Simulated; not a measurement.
# Dielectric response of KF (001) films, part 2 of 6

How well do thin rocksalt KF (001) films screen a perpendicular field?

Plane-wave DFT, PBE, built-in PAW (the session's first sound run).

So far. Step 2 (Relaxation, 6 atoms, units 3): The gap is 5.18 eV, with the valence edge 5.98 eV and the conduction edge 0.80 eV under the upper vacuum level.

## Step 3: Single point on the relaxed film, 6 atoms, units 3

The film was relaxed beforehand; a single point on the relaxed positions gives its levels and potential.

input.yaml reads:

```yaml
crystal:
  lattice:
    - [3.78302128, 0.0, 0.0]
    - [0.0, 3.78302128, 0.0]
    - [0.0, 0.0, 23.35]
  atoms:
    - { symbol: K, position: [0.5, 0.5, 0.3838057497] }
    - { symbol: F, position: [0.0, 0.0, 0.3846992751] }
    - { symbol: K, position: [0.0, 0.0, 0.4999999962] }
    - { symbol: F, position: [0.5, 0.5, 0.4999999972] }
    - { symbol: K, position: [0.5, 0.5, 0.6161942593] }
    - { symbol: F, position: [0.0, 0.0, 0.6153007224] }
kpoints:
  mp_grid: { grid: [8, 8, 1] }
hamiltonian:
  xc: pbe
scf:
  occupations: { method: fixed }
  convergence: { dr2_threshold: 1.0e-09 }
efield:
  axis: 3
  dipole_correction: true
  ramp_position: 0.97
  ramp_width: 0.06
output:
  eigenvalues: true
  write_potential: true
  write_density: true
  volumetric_format: npy
```

Started as:

```
$ dft run input.yaml --threads 4 --pin off --max-ram 8192MiB --backend cpu --events-out ev --progress --plain --runs-dir out
```

Numbers of over 12 decimals in the logs are rounded to 6 here.

The program printed:

```text
[...]
Crystal: 6 atoms, lattice volume = 334.168 Å³
Basis set: ecut = 420 eV, 6495 PW (Γ)
Bands: 30, of which v1, the nominal top of the filled ones, is band 24 counted from 1 (23 counted from 0)
Symmetry: 8 space group operations
k-points: 15 of 64
[...]
SCF iter   1: F=—  HF=-7046.095344 eV  |F-HF|=—  |Δ(HF+E_count)|=         —  Δρ=6.22e-4  dr2=1.38e-3  ethr=1.77e-3  p=0.000 e·Å  D=5.96e-8 V/Å  ΔV_dip=-0.00 eV  dr2_dipole=5.76e-10  V_vac-E_F(+/−)=5.94/5.94 eV  ⟨swp⟩=5.5  Hψ=1759  notcnv=0  defer=46
[...]
SCF iter   8: F=-7046.095752 eV  HF=-7046.095752 eV  |F-HF|=7.06e-10  |Δ(HF+E_count)|=   4.05e-9  Δρ=2.43e-7  dr2=9.42e-11  ethr=2.08e-12  p=0.000 e·Å  D=3.24e-8 V/Å  ΔV_dip=-0.00 eV  dr2_dipole=6.74e-15  V_vac-E_F(+/−)=5.98/5.98 eV  ⟨swp⟩=13.5  Hψ=2177  notcnv=0
SCF 1 converged in 8 iterations: F = -7046.095752 eV  dr2 = 9.42e-11
[...]
SCF converged after 8 iterations
Free energy (F): -7046.095752 eV
[...]
Internal energy: -7046.095752 eV  (E = F + TS)
E sigma→0 (E₀):  -7046.095752 eV
Fermi energy:    -3.383202 eV
Dipole field:    D = 0.000000 V/Å  (p = 0.000000 e·Å, saw-weighted, corrected)
Work function:   Φ+ = 5.9832 eV   Φ− = 5.9831 eV
[...]
--- Band table (eV; the first three rows and the last of 15) ---
  k-point 0: bands = [... 20 lower, -3.3957, -3.3957, -3.3832, -3.3832, 1.7989, 1.9557, 2.7375, 3.4902, ... 2 higher]
  k-point 1: bands = [... 20 lower, -3.4821, -3.4677, -3.4400, -3.4279, 1.9899, 2.1258, 2.9170, 3.6665, ... 2 higher]
  k-point 2: bands = [... 20 lower, -3.6423, -3.5452, -3.5342, -3.5042, 2.5202, 2.6168, 3.4364, 4.1746, ... 2 higher]
  k-point 14: bands = [... 20 lower, -3.5226, -3.4879, -3.4879, -3.4286, 4.9301, 4.9301, 5.6789, 5.6789, ... 2 higher]
```

Wall time 4.3 s (4 threads of Arm Neoverse V1, shared host); peak memory 0.59 GiB; 17 s of CPU time.

This step gave:

| Quantity | Value |
| --- | --- |
| dipole along the normal | 2.18e-7 e·Å |
| electron affinity, upper face | 0.8011 eV |

Running mean over 2.675 Å of the planar mean; the ramp of the sawtooth is left out. The electron's electrostatic potential energy less the highest filled level by z:

| z (Å) | electron's electrostatic potential energy less the highest filled level (eV) |
| --- | --- |
| 3 | 5.98 |
| 4 | 5.98 |
| 5 | 5.98 |
| 6 | 5.97 |
| 7 | 5.60 |
| 8 | 2.21 |
| 9 | 1.26 |
| 10 | 1.34 |
| 11 | 1.30 |
| 12 | 1.27 |
| 13 | 1.37 |
| 14 | 1.25 |
| 15 | 1.50 |
| 16 | 4.71 |
| 17 | 5.94 |
| 18 | 5.98 |
| 19 | 5.98 |
| 20 | 5.98 |

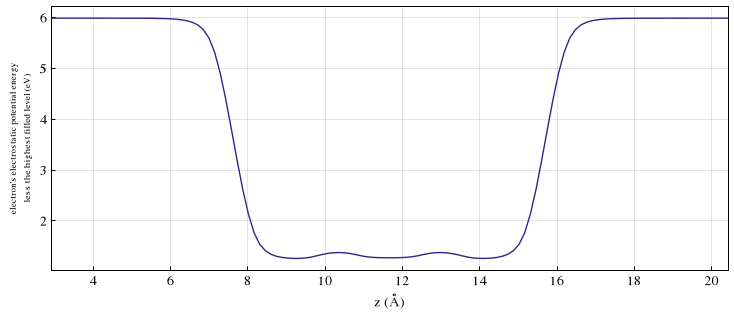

Electron's electrostatic potential energy less the highest filled level, plotted against z.

The gap is 5.18 eV, with the valence edge 5.98 eV and the conduction edge 0.80 eV under the upper vacuum level.

## Step 4: Single point, 6 atoms, units 3, field 0.05 V/Å

A sawtooth potential applies the field, turning back in the middle of the vacuum. With the dipole correction the typed value is the field outside the slab. The induced dipole is small, so the SCF threshold is tight.

input.yaml, as its differences from that of step 3:

```diff
@@ -18,3 +18,3 @@
   occupations: { method: fixed }
-  convergence: { dr2_threshold: 1.0e-09 }
+  convergence: { dr2_threshold: 1.0e-10 }
 efield:
@@ -24,4 +24,4 @@
   ramp_width: 0.06
+  amplitude: 0.05
 output:
-  eigenvalues: true
   write_potential: true
```

The program printed:

```text
[...]
Crystal: 6 atoms, lattice volume = 334.168 Å³
Basis set: ecut = 420 eV, 6495 PW (Γ)
Bands: 30, of which v1, the nominal top of the filled ones, is band 24 counted from 1 (23 counted from 0)
Symmetry: 8 space group operations
k-points: 15 of 64
[...]
SCF iter   1: F=—  HF=-7050.892376 eV  |F-HF|=—  |Δ(HF+E_count)|=         —  Δρ=5.93e-2  dr2=1.38e1  ethr=3.10e-3  p=0.035 e·Å  D=1.90e-2 V/Å  ΔV_dip=-0.44 eV  dr2_dipole=3.02e-4  V_vac-E_F(+/−)=13.89/13.27 eV  ⟨swp⟩=5.9  Hψ=1691  notcnv=0  defer=56
[...]
SCF iter  12: F=-7046.096168 eV  HF=-7046.096168 eV  |F-HF|=6.37e-12  |Δ(HF+E_count)|=  1.49e-10  Δρ=1.27e-7  dr2=2.19e-11  ethr=1.00e-12  p=0.017 e·Å  D=9.02e-3 V/Å  ΔV_dip=-0.21 eV  dr2_dipole=8.66e-15  V_vac-E_F(+/−)=6.34/5.48 eV  ⟨swp⟩=12.6  Hψ=1906  notcnv=0
SCF 1 converged in 12 iterations: F = -7046.096168 eV  dr2 = 2.19e-11
[...]
SCF converged after 12 iterations
[...]
Free energy (F): -7046.096168 eV
[...]
Internal energy: -7046.096168 eV  (E = F + TS)
E sigma→0 (E₀):  -7046.096168 eV
Fermi energy:    -3.322252 eV
Dipole field:    D = 0.009015 V/Å  (p = 0.016649 e·Å, saw-weighted, corrected)
Work function:   not extracted (applied field tilts the vacuum); planar V_es + V_field profile in the machine report
[...]
--- Band table (eV; the first three rows and the last of 15) ---
  k-point 0: bands = [... 20 lower, -3.4564, -3.4564, -3.3223, -3.3223, 1.6997, 2.0455, 2.6580, 3.5085, ... 2 higher]
  k-point 1: bands = [... 20 lower, -3.5011, -3.4785, -3.4129, -3.3667, 1.8818, 2.2252, 2.8359, 3.7224, ... 2 higher]
  k-point 2: bands = [... 20 lower, -3.6157, -3.6071, -3.4805, -3.4723, 2.3943, 2.7351, 3.3521, 4.2405, ... 2 higher]
  k-point 14: bands = [... 20 lower, -3.5698, -3.4383, -3.4383, -3.4047, 4.9246, 4.9246, 5.6786, 5.6786, ... 2 higher]
```

It took 5.2 s on 4 threads; peak memory 0.58 GiB; 20 s of CPU time.

Numbers from this step:

```
gap on the k-mesh       : 5.022 eV
dipole along the normal : 0.01665 e·Å
```

The dipole is 0.0166 e·Å, and the gap on the mesh 5.022 eV.

## Step 5: Atoms held, 6 atoms, units 3, field -0.05 V/Å

input.yaml, as its differences from that of step 4:

```diff
@@ -24,3 +24,3 @@
   ramp_width: 0.06
-  amplitude: 0.05
+  amplitude: -0.05
 output:
```

The program printed:

```text
[...]
Crystal: 6 atoms, lattice volume = 334.168 Å³
Basis set: ecut = 420 eV, 6495 PW (Γ)
Bands: 30, of which v1, the nominal top of the filled ones, is band 24 counted from 1 (23 counted from 0)
Symmetry: 8 space group operations
k-points: 15 of 64
[...]
k-point 0: bands = [... 20 lower, -3.4564, -3.4564, -3.3223, -3.3223, 1.6997, 2.0455, 2.6580, 3.5085, ... 2 higher]
  k-point 1: bands = [... 20 lower, -3.5011, -3.4785, -3.4129, -3.3667, 1.8818, 2.2252, 2.8359, 3.7224, ... 2 higher]
  k-point 2: bands = [... 20 lower, -3.6157, -3.6071, -3.4805, -3.4723, 2.3943, 2.7351, 3.3521, 4.2405, ... 2 higher]
  k-point 14: bands = [... 20 lower, -3.5698, -3.4383, -3.4383, -3.4047, 4.9246, 4.9246, 5.6786, 5.6786, ... 2 higher]
[key lines of the parts left out:]
SCF converged after 12 iterations
Free energy (F): -7046.096168 eV
Fermi energy:    -3.322252 eV
Dipole field:    D = -0.009015 V/Å  (p = -0.016649 e·Å, saw-weighted, corrected)
```

Wall time 5.4 s (4 threads); peak memory 0.58 GiB.

The dipole is -0.0166 e·Å, and the gap on the mesh 5.022 eV.

## Step 6: Response with the atoms held, 6 atoms, units 3

This step: plane-wave DFT, PBE, built-in PAW; response to a field along the normal, atoms held.

The two fields give this film's response with the atoms held: the electronic part.

This step gave:

```yaml
equivalent_conductor_thickness_p_eps_0ae: 4.210 Å
distance_between_the_outer_atoms: 5.426 Å
thickness: 8.025 Å
```

Local field over the applied field, running mean. From the potentials at -0.05 and 0.05 V/Å; running mean over 2.675 Å, taken twice. Local field over applied field against z:

| z (Å) | local field over applied field |
| --- | --- |
| 6 | 0.957 |
| 8 | 0.663 |
| 10 | 0.500 |
| 12 | 0.499 |
| 14 | 0.514 |
| 16 | 0.775 |
| 18 | 0.987 |

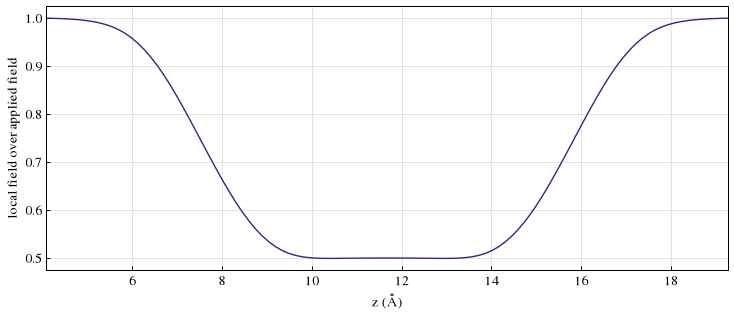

Local field over applied field, plotted against z.

The induced electron density oscillates, so the rows of the table below give means over windows of 1 Å about each position, cut where the curve ends. Its maxima inside the range that stand out by 2 % of the span (Å: e/Å³ per V/Å): 8.3: 0.00367, 9.0: 2.8e-4, 10.9: 0.00362, 13.7: 0.00376, 14.4: -6.0e-5. Its minima: 8.9: 6.0e-5, 9.6: -0.00376, 12.4: -0.00362, 14.3: -2.8e-4, 15.0: -0.00367.

Electrons, planar mean, per unit field. Induced electron density against z; means over each step:

| z (Å) | induced electron density (e/Å³ per V/Å) |
| --- | --- |
| 5 | 9.6e-6 |
| 6 | 8.5e-5 |
| 7 | 6.3e-4 |
| 8 | 0.00280 |
| 9 | -1.9e-4 |
| 10 | -0.00185 |
| 11 | 0.00246 |
| 12 | -0.00166 |
| 13 | -1.6e-4 |
| 14 | 0.00184 |
| 15 | -0.00256 |
| 16 | -0.00122 |
| 17 | -1.7e-4 |
| 18 | -2.1e-5 |
| 19 | -2.6e-6 |

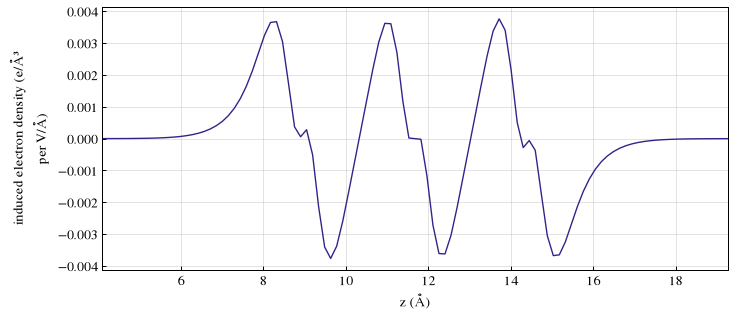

Induced electron density, plotted against z.

By hand: between -0.05 and 0.05 V/Å the dipole changes by 0.03330 e·Å, a slope of 0.3330 e·Å²/V. A perfect conductor of thickness t has p = ε₀AEt, so t = 180.95 × 0.3330 / 14.311 = 4.21 Å (e/ε₀ = 180.95 V·Å, A in Å²).

The induced dipole is that of a conductor 4.21 Å thick.

## Step 7: Field on, atoms free, 6 atoms, field 0.05 V/Å

This step: plane-wave DFT, PBE, built-in PAW.

Now the atoms may follow the field. A weak field makes forces of meV/Å to tens of meV/Å, so the force tolerance is set well below the usual one.

input.yaml, as its differences from that of step 5:

```diff
@@ -24,3 +24,6 @@
   ramp_width: 0.06
-  amplitude: -0.05
+  amplitude: 0.05
+relax:
+  f_tol: 0.0006
+  max_steps: 70
 output:
```

The program printed:

```text
[...]
Crystal: 6 atoms, lattice volume = 334.168 Å³
Basis set: ecut = 420 eV, 6495 PW (Γ), exchange–correlation on 54×54×320 points (8 copies of the dense FFT grid, shifted against one another)
Bands: 30, of which v1, the nominal top of the filled ones, is band 24 counted from 1 (23 counted from 0)
Symmetry: 8 space group operations
k-points: 15 of 64
[...]
SCF iter   1: F=—  HF=-7050.891909 eV  |F-HF|=—  |Δ(HF+E_count)|=         —  Δρ=5.93e-2  dr2=1.38e1  ethr=3.10e-3  p=0.035 e·Å  D=1.90e-2 V/Å  ΔV_dip=-0.44 eV  dr2_dipole=3.02e-4  V_vac-E_F(+/−)=13.89/13.27 eV  ⟨swp⟩=5.9  Hψ=1691  notcnv=0  defer=56
[...]
SCF iter  12: F=-7046.095930 eV  HF=-7046.095930 eV  |F-HF|=1.27e-11  |Δ(HF+E_count)|=  1.85e-10  Δρ=1.29e-7  dr2=2.30e-11  ethr=1.00e-12  p=0.017 e·Å  D=9.01e-3 V/Å  ΔV_dip=-0.21 eV  dr2_dipole=1.41e-15  V_vac-E_F(+/−)=6.34/5.48 eV  ⟨swp⟩=6.0  Hψ=2083  notcnv=0
SCF 1 converged in 12 iterations: F = -7046.095930 eV  dr2 = 2.30e-11
[...]
relax step   1: F+E_penalty+E_count = -7046.09593029 eV  Δ(F+E_penalty+E_count) = +0.000e0 eV  max|allowed force component| = 2.841e-2 eV/Å  Δτ_max = 0.0000 Å  (12 SCF iters, accepted)
[...]
SCF iter   8: F=-7046.094929 eV  HF=-7046.094929 eV  |F-HF|=9.37e-11  |Δ(HF+E_count)|=  6.27e-10  Δρ=2.52e-7  dr2=6.35e-11  ethr=1.00e-12  p=0.057 e·Å  D=3.11e-2 V/Å  ΔV_dip=-0.73 eV  dr2_dipole=7.30e-14  V_vac-E_F(+/−)=6.08/5.73 eV  ⟨swp⟩=6.0  Hψ=2081  notcnv=0
SCF 2 converged in 8 iterations: F = -7046.094929 eV  dr2 = 6.35e-11
relax step   2: F+E_penalty+E_count = -7046.09492947 eV  Δ(F+E_penalty+E_count) = +1.001e-3 eV  max|allowed force component| = 5.874e-2 eV/Å  Δτ_max = 0.0185 Å  (8 SCF iters, rejected (line search))
SCF iter   1: F=—  HF=-7046.097236 eV  |F-HF|=—  |Δ(HF+E_count)|=         —  Δρ=3.50e-4  dr2=1.45e-3  ethr=3.49e-5  p=0.057 e·Å  D=3.11e-2 V/Å  ΔV_dip=-0.73 eV  dr2_dipole=5.99e-4  V_vac-E_F(+/−)=6.08/5.74 eV  ⟨swp⟩=4.3  Hψ=957  notcnv=0  defer=60
[...]
SCF iter   8: F=-7046.096294 eV  HF=-7046.096294 eV  |F-HF|=4.37e-11  |Δ(HF+E_count)|=  3.97e-10  Δρ=1.83e-7  dr2=3.81e-11  ethr=1.00e-12  p=0.031 e·Å  D=1.69e-2 V/Å  ΔV_dip=-0.39 eV  dr2_dipole=2.51e-14  V_vac-E_F(+/−)=6.30/5.62 eV  ⟨swp⟩=6.0  Hψ=2145  notcnv=0
SCF 3 converged in 8 iterations: F = -7046.096294 eV  dr2 = 3.81e-11
relax step   3: F+E_penalty+E_count = -7046.09629363 eV  Δ(F+E_penalty+E_count) = -3.633e-4 eV  max|allowed force component| = 3.717e-4 eV/Å  Δτ_max = 0.0055 Å  (8 SCF iters, accepted)
NSCF: frozen V_eff on 15 k-points
[...]
SCF converged after 8 iterations
[...]
Free energy (F): -7046.096294 eV
[...]
Internal energy: -7046.096294 eV  (E = F + TS)
E sigma→0 (E₀):  -7046.096294 eV
Fermi energy:    -3.376415 eV
Dipole field:    D = 0.016893 V/Å  (p = 0.031197 e·Å, saw-weighted, corrected)
Work function:   not extracted (applied field tilts the vacuum); planar V_es + V_field profile in the machine report
[...]
--- Forces (eV/Å), atoms counted from 1 ---
  atom   1  K      0.00000000     0.00000000    -0.00016152
  atom   2  F      0.00000000     0.00000000    -0.00012225
  atom   3  K     -0.00000000     0.00000000    -0.00031147
  atom   4  F      0.00000000     0.00000000    -0.00011736
  atom   5  K      0.00000000     0.00000000     0.00034148
  atom   6  F     -0.00000000     0.00000000     0.00037181
  max |Σ_I F_I| component: 7.00e-7 eV/Å
--- Band table (eV; the first three rows and the last of 15) ---
  k-point 0: bands = [... 20 lower, -3.4025, -3.4025, -3.3764, -3.3764, 1.7675, 1.9788, 2.7208, 3.5088, ... 2 higher]
  k-point 1: bands = [... 20 lower, -3.4862, -3.4623, -3.4469, -3.4210, 1.9538, 2.1537, 2.9001, 3.7080, ... 2 higher]
  k-point 2: bands = [... 20 lower, -3.6431, -3.5525, -3.5268, -3.5030, 2.4736, 2.6555, 3.4188, 4.2263, ... 2 higher]
  k-point 14: bands = [... 20 lower, -3.5258, -3.4848, -3.4848, -3.4275, 4.9299, 4.9299, 5.6787, 5.6787, ... 2 higher]
--- Relaxed structure (3 steps of the walk, 2 accepted, 0 SCFs on fresh bases) ---
  F+E_penalty+E_count = -7046.09629363 eV   max|allowed force component| = 3.717e-4 eV/Å
  atoms:
    - { symbol: K, position: [0.5, 0.5, 0.384033] }
    - { symbol: F, position: [0, 0.0, 0.384472] }
    - { symbol: K, position: [0, 0.0, 0.500104] }
    - { symbol: F, position: [0.5, 0.5, 0.499903] }
    - { symbol: K, position: [0.5, 0.5, 0.616422] }
    - { symbol: F, position: [0, 0.0, 0.615066] }
```

The job ended after 11 s (4 threads; peak memory 0.56 GiB; 41 s of CPU time).

Relaxation path:

| step | energy less that of the first step (eV) | largest force component (eV/Å) |
| --- | --- | --- |
| 1 | 0.0000 | 0.0284 |
| 2 | 0.0010 | 0.0587 |
| 3 | -0.0004 | 0.0004 |

Relaxation step 2 was tried and not accepted.

The run keeps the 8 symmetry operations that it works with, so distortions that break them were not tested.

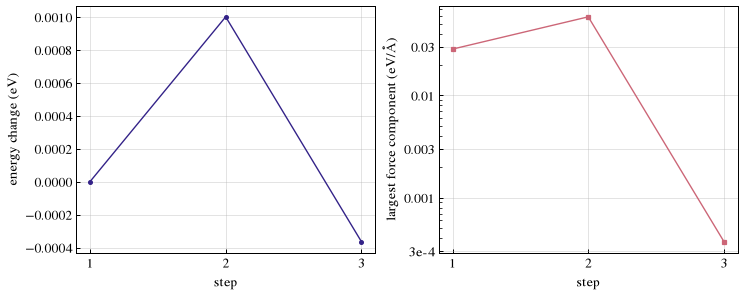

Energy and largest force along the relaxation.

The relaxed structure:

```xyz
6
Lattice="3.7830 0.0000 0.0000 0.0000 3.7830 0.0000 0.0000 0.0000 23.3500" Properties=species:S:1:pos:R:3
K     1.8915    1.8915    8.9672
F     0.0000    0.0000    8.9774
K     0.0000    0.0000   11.6774
F     1.8915    1.8915   11.6727
K     1.8915    1.8915   14.3935
F     0.0000    0.0000   14.3618
```

This step gave:

| Property | Result |
| --- | --- |
| gap on the k-mesh | 5.144 eV |
| dipole along the normal | 0.03120 e·Å |

The relaxation took 3 steps and lowered the energy by 3.6e-4 eV; the largest force on the free atoms ends at 3.7e-4 eV/Å.

The dipole is 0.0312 e·Å, and the gap on the mesh 5.144 eV.

## Step 8: Relaxing in the field, 6 atoms, field -0.05 V/Å

The opposite sign, again from the field-free geometry; the difference of the two cancels what relaxes without a field.

input.yaml, as its differences from that of step 7:

```diff
@@ -24,3 +24,3 @@
   ramp_width: 0.06
-  amplitude: 0.05
+  amplitude: -0.05
 relax:
```

The program printed:

```text
[...]
Crystal: 6 atoms, lattice volume = 334.168 Å³
Basis set: ecut = 420 eV, 6495 PW (Γ), exchange–correlation on 54×54×320 points (8 copies of the dense FFT grid, shifted against one another)
Bands: 30, of which v1, the nominal top of the filled ones, is band 24 counted from 1 (23 counted from 0)
Symmetry: 8 space group operations
k-points: 15 of 64
[...]
--- Relaxed structure (4 steps of the walk, 3 accepted, 0 SCFs on fresh bases) ---
  F+E_penalty+E_count = -7046.09629375 eV   max|allowed force component| = 2.763e-4 eV/Å
  atoms:
    - { symbol: K, position: [0.5, 0.5, 0.383567] }
    - { symbol: F, position: [0, 0.0, 0.384924] }
    - { symbol: K, position: [0, 0.0, 0.499897] }
    - { symbol: F, position: [0.5, 0.5, 0.500095] }
    - { symbol: K, position: [0.5, 0.5, 0.615976] }
    - { symbol: F, position: [0, 0.0, 0.615539] }
[key lines of the parts left out:]
SCF converged after 5 iterations
Free energy (F): -7046.096294 eV
Fermi energy:    -3.376217 eV
Dipole field:    D = -0.016887 V/Å  (p = -0.031185 e·Å, saw-weighted, corrected)
```

The job ended after 12 s (4 threads; peak memory 0.56 GiB).

Relaxation path:

| step | energy less that of the first step (eV) | largest force component (eV/Å) |
| --- | --- | --- |
| 1 | 0.0000 | 0.0284 |
| 2 | 0.0010 | 0.0587 |
| 3 | -0.0004 | 0.0016 |
| 4 | -0.0004 | 0.0003 |

Relaxation step 2 was tried and not accepted.

The run keeps the 8 symmetry operations that it works with, so distortions that break them were not tested.

The relaxed structure:

```xyz
6
Lattice="3.7830 0.0000 0.0000 0.0000 3.7830 0.0000 0.0000 0.0000 23.3500" Properties=species:S:1:pos:R:3
K     1.8915    1.8915    8.9563
F     0.0000    0.0000    8.9880
K     0.0000    0.0000   11.6726
F     1.8915    1.8915   11.6772
K     1.8915    1.8915   14.3831
F     0.0000    0.0000   14.3728
```

The relaxation took 4 steps and lowered the energy by 3.6e-4 eV; the largest force on the free atoms ends at 2.8e-4 eV/Å.

The dipole is -0.0312 e·Å, and the gap on the mesh 5.144 eV.

## Step 9: Response with the atoms relaxed, 6 atoms, units 3

This step: plane-wave DFT, PBE, built-in PAW; response to a field along the normal, atoms relaxed.

The two relaxed runs give the static response.

This step gave:

| Item | Value |
| --- | --- |
| equivalent conductor thickness p/(ε₀AE) | 7.888 Å |
| distance between the outer atoms | 5.427 Å |

Local field over the applied field, running mean. From the potentials at -0.05 and 0.05 V/Å; running mean over 2.675 Å, taken twice. Local field over applied field against z:

| z (Å) | local field over applied field |
| --- | --- |
| 5 | 0.995 |
| 6 | 0.957 |
| 7 | 0.703 |
| 8 | 0.300 |
| 9 | 0.0206 |
| 10 | 0.0501 |
| 11 | 0.187 |
| 12 | 0.208 |
| 13 | 0.0960 |
| 14 | 0.00447 |
| 15 | 0.161 |
| 16 | 0.560 |
| 17 | 0.883 |
| 18 | 0.993 |
| 19 | 0.999 |

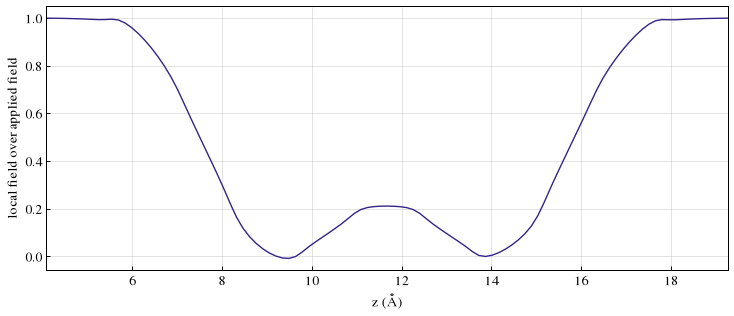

Local field over applied field against z.

The induced dipole is that of a conductor 7.89 Å thick.

(Part 2 of 6 ends here.)

[Logs are printed without paths, hosts, clocks, repeated set-up lines and the standing remarks that a program may print on its own settings, such as how far it seeks lower states.]

[Hosts, paths, dates, database ids (printed as entryN), source tags and the programs' standing remarks are cut or masked in the printed files.]

[Maps of the electrostatic potential energy from the program leave out the sawtooth potential of an applied field or a dipole correction, so their vacuum need not be flat; planar profiles and work functions include it.]
